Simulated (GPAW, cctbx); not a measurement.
# YRh₃B: does the functional change the density? PBE, LDA and SCAN

YRh₃B in the cubic space group Pm3̄m; a = 4.210 Å. The same cell was run with PBE, LDA and SCAN in GPAW, and the bars show how far three structure factors of the conventional cell lie from those by PBE. The cell and the atoms were relaxed with PBE first. Core electrons are frozen as in free atoms, for SCAN as in those by PBE.

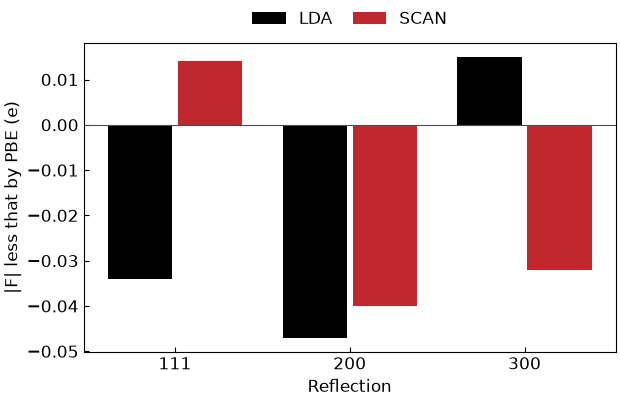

```
functional  F(111) (e)  F(200) (e)  F(300) (e)
       PBE     134.206     132.670       5.139
       LDA     134.172     132.623       5.154
      SCAN     134.220     132.630       5.107
```

The largest difference is −0.047 e, by LDA on 200. For comparison, bonding itself changes |F| of 200 by −0.418 e with PBE, so the choice of functional is a small correction to it. Whether YRh₃B takes this structure at room conditions isn't tested here.

Values given without a source come from calculations.

Wall times of the underlying runs (YBRh3), on shared hosts:

| program | run | level | atoms | k-mesh | cutoff | hardware | runs | wall time |
| --- | --- | --- | --- | --- | --- | --- | --- | --- |
| GPAW | SCF and density | PBE | 5 | 6×6×6 | 550 eV | 4 MPI ranks of Intel Xeon Platinum 8488C (Sapphire Rapids) | 1 | 15 s |
| GPAW | SCF and density | LDA | 5 | 6×6×6 | 550 eV | 4 MPI ranks of Intel Xeon Platinum 8488C (Sapphire Rapids) | 1 | 15 s |
| cctbx | structure factors | – | – | – | – | 1 thread of Intel Xeon Platinum 8488C (Sapphire Rapids) | 2 | 0.22 to 0.23 s each |
| GPAW | SCF and density | SCAN | 5 | 6×6×6 | 550 eV | 4 MPI ranks of Intel Xeon Platinum 8488C (Sapphire Rapids) | 1 | 28 s |

Each time is that of one step. Some steps read the files of earlier runs, which need not all be listed here.
